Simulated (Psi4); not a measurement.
A ladder of methods for C2H5BO2 (SMILES BOC(C)=O)

The species is C2H5BO2 (10 atoms), meant as a singlet with charge 0. SMILES: `BOC(C)=O`. Geometry: optimised at PBE0/def2-TZVP. This is one conformer, not always the lowest.

Each level gives the HOMO–LUMO gap (eV). The values are calculated.

```json
{"level": "PBE-D4/def2-TZVPP (density fitting)", "kind": "GGA", "program": "Psi4", "value (eV)": "4.45", "CPU time": "1.7 min"}
{"level": "r2SCAN-D4/def2-TZVPP (density fitting)", "kind": "meta-GGA", "program": "Psi4", "value (eV)": "5.13", "CPU time": "5.4 min"}
{"level": "B3LYP-D4/def2-TZVPP (density fitting)", "kind": "global hybrid", "program": "Psi4", "value (eV)": "6.66", "CPU time": "1.8 min"}
{"level": "PBE0-D4/def2-TZVPP (density fitting)", "kind": "global hybrid", "program": "Psi4", "value (eV)": "7.17", "CPU time": "88 s"}
{"level": "wB97M-V/def2-TZVPP (density fitting)", "kind": "range-separated hybrid", "program": "Psi4", "value (eV)": "11.63", "CPU time": "4.3 min"}
```

The values span 4.45 to 11.63 eV. Orbital gaps aren't excitation energies; they tend to grow with the share of exact exchange. CPU times are rough (shared hosts): they show what a rung costs within a factor of a few.

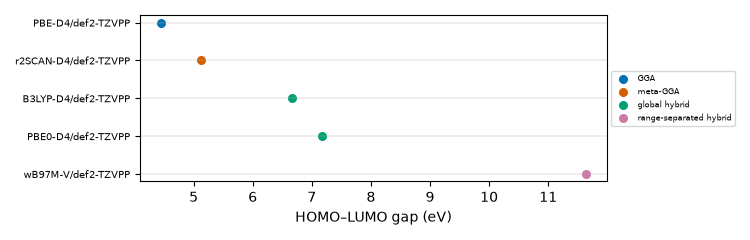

The values of the table, level by level.
